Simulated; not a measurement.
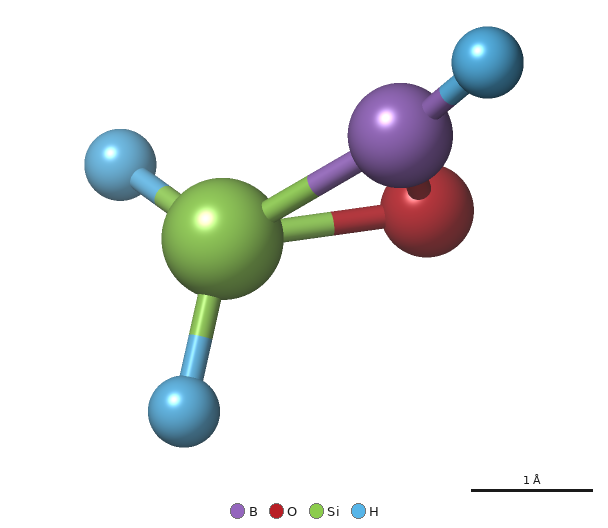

The picture shows a molecular structure as a ball-and-stick model. Every bond is drawn as one stick, whatever its order.

Computed geometry: PBE0-D4/def2-TZVP optimisation. No frequency run is at hand to confirm it as a minimum.

Question: Give the formula.

Answer: BH3OSi, 6 atoms: 1 boron, 3 hydrogen, 1 oxygen and 1 silicon.

Question: How many bonds of each kind are drawn?

Answer: 2 Si–H, 1 B–O, 1 O–Si, 1 B–H, 1 B–Si. Sticks follow a distance rule.

Question: What is the point group of this geometry?

Answer: Cs.

The parts below concern this one geometry. Atoms keep their numbers from picture to picture.

Shape

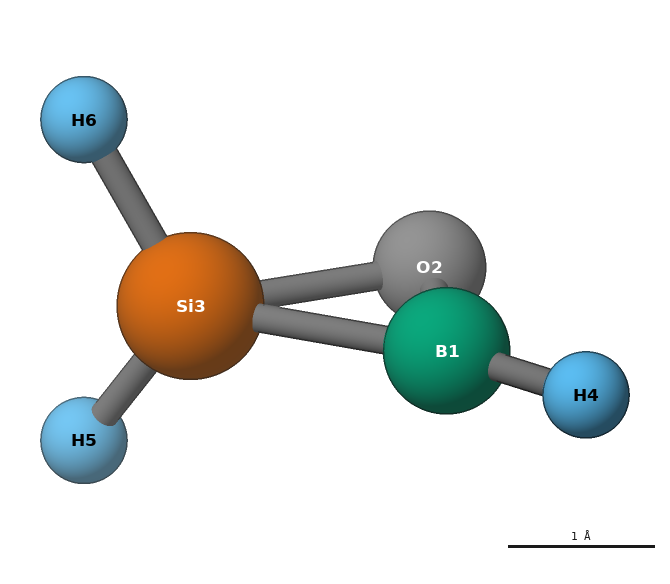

The atoms are numbered. No frequency run is at hand to confirm it as a minimum.

What are the angles O2–B1–Si3, O2–B1–H4, Si3–B1–H4, B1–O2–Si3, B1–Si3–O2, B1–Si3–H5, O2–Si3–H5, H5–Si3–H6?

```json
{"angle": "O2–B1–Si3", "degrees": "62.8"}
{"angle": "O2–B1–H4", "degrees": "131.5"}
{"angle": "Si3–B1–H4", "degrees": "165.7"}
{"angle": "B1–O2–Si3", "degrees": "74.4"}
{"angle": "B1–Si3–O2", "degrees": "42.8"}
{"angle": "B1–Si3–H5", "degrees": "124.3"}
{"angle": "O2–Si3–H5", "degrees": "111.3"}
{"angle": "H5–Si3–H6", "degrees": "110.8"}
```

Electronic properties

No frequency run is at hand to confirm it as a minimum. Level of theory: RKS PBE0-D4/def2-TZVPP.

Computed properties:

- HOMO energy (Kohn–Sham orbital): −7.11 eV
- LUMO energy (Kohn–Sham orbital): −1.01 eV
- HOMO–LUMO gap: 6.10 eV

Charges

The questions are on Mulliken charges. No frequency run is at hand to confirm it as a minimum. Method: RKS PBE0-D4/def2-TZVP.

List the Mulliken charges.

| atom | value (e) |
| --- | --- |
| B1 | 0.05 |
| O2 | −0.26 |
| Si3 | 0.16 |
| H4 | 0.05 |
| H5 | 0.00 |
| H6 | 0.00 |

Dipole moment

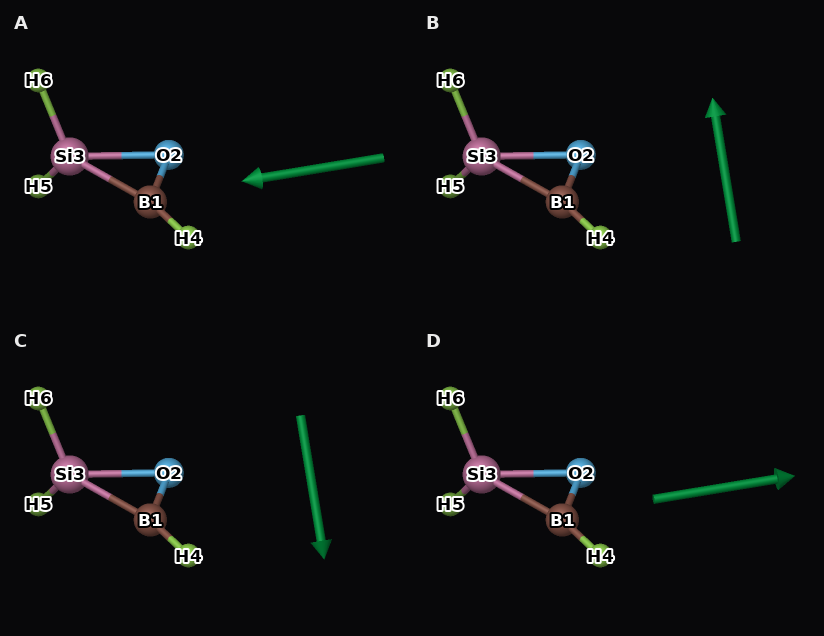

The same molecule four times, each with an arrow. No frequency run is at hand to confirm it as a minimum. Properties computed with RKS PBE0-D4/def2-TZVP.

Question: Which arrow points along the dipole moment, from the negative to the positive end?

Answer: A. The dipole moment is 1.10 D; it points from the side of O2 to the side of H5, H6 (the outermost atoms at the two ends).

Mulliken values depend strongly on the basis set and can even reverse the polarity of a bond.

Wall-clock times with 6 atoms in the input: PBE0-D4/def2-TZVPP, 1.4 s; PBE0-D4/def2-TZVP, 12 s. They ran on 2 threads of Arm Neoverse V1. Launch command: `dft run in.yaml --threads 2 --pin off --events-out ev --progress --plain --max-ram 4352MiB`. This isn't a like-for-like benchmark. The hosts were shared, and the program was a development build.
